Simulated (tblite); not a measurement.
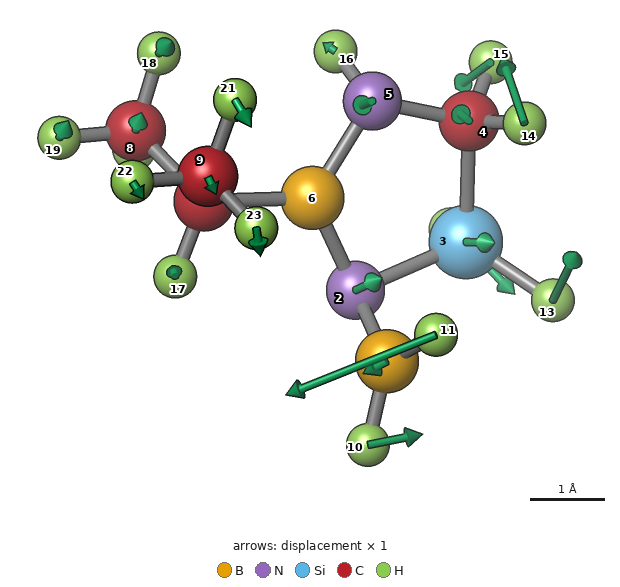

A relaxation of C4H14B2N2Si. The starting structure is drawn; green arrows show the displacements, at their true length. The two geometries are superimposed by the best rigid fit.

The picture is a ball-and-stick view, seen at a tilt.

Theory: GFN2-xTB geometry optimisation, gas phase in tblite. 

Q: What happened in the run?

A: The largest move after the best rigid fit is that of an H atom, 2.32 Å. Largest moves by element: H 2.32 Å, Si 0.67 Å, N 0.66 Å, C 0.61 Å, B 0.43 Å. Some distances before and after: B–N 1.550 → 1.386 Å, B–N 1.534 → 1.404 Å, C–Si 1.840 → 1.912 Å, B–N 1.535 → 1.471 Å. Among the angles between lasting bonds that change: B–N–B 108.1° → 126.4°, B–N–H 106.9° → 125.0°, B–N–Si 106.8° → 123.0°. Among other motions, torsion angles change about B–C by about 40°, C–Si by about 20°. The energy falls by 225.5 kJ/mol in 183 geometry steps.

Cost: the GFN2-xTB geometry optimisation behind this (23 atoms in its input) took 2.9 s of wall time on one thread of Arm Neoverse N1, with a peak memory of 0.18 GiB. The host was shared, so the time is rough.
